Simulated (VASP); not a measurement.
# Neighbours in Sb, shell by shell

Sb in the trigonal space group R3̄m; a = 4.331 Å and c = 11.130 Å. This is the relaxed structure, by PBEsol in VASP.

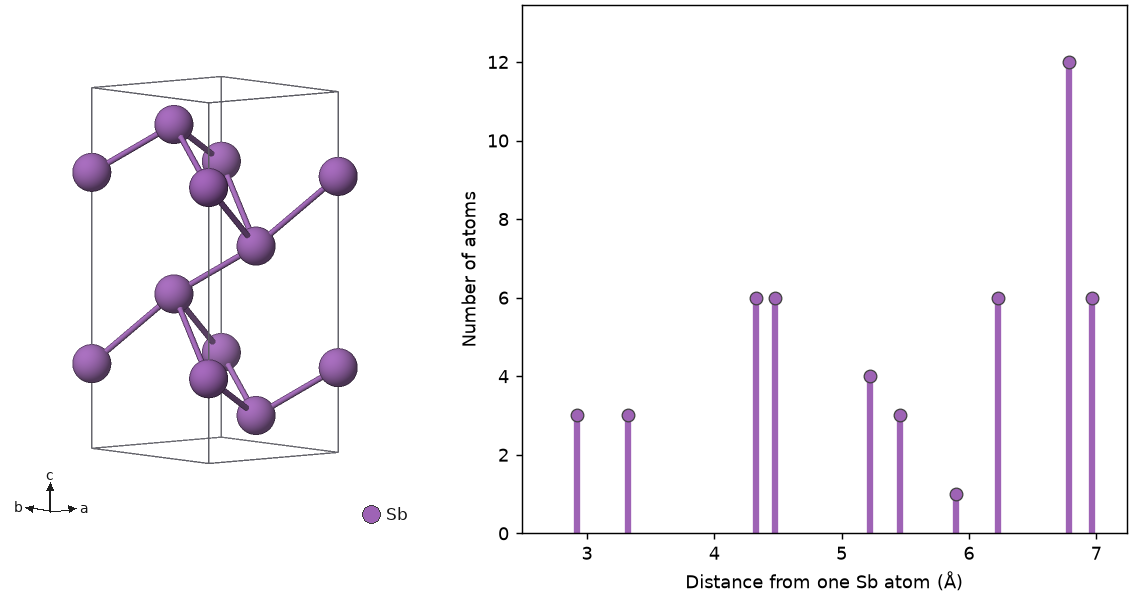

Counting outward from one Sb, the atoms come in shells: 3 Sb at 2.93 Å, 3 Sb at 3.33 Å, 6 Sb at 4.33 Å and 6 Sb at 4.47 Å. These are the distances at which a pair distribution function of the crystal peaks.

| distance (Å) | element | atoms |
| --- | --- | --- |
| 2.925 | Sb | 3 |
| 3.325 | Sb | 3 |
| 4.331 | Sb | 6 |
| 4.474 | Sb | 6 |
| 5.227 | Sb | 4 |
| 5.461 | Sb | 3 |
| 5.902 | Sb | 1 |
| 6.227 | Sb | 6 |
| 6.789 | Sb | 12 |
| 6.970 | Sb | 6 |

Run time: 5.8 s on 4 MPI ranks of Intel Xeon 6975P-C (Granite Rapids), shared host (VASP, cell relaxation, PBEsol, Sb, 2 atoms, k-mesh 8×8×8, cutoff 300 eV).
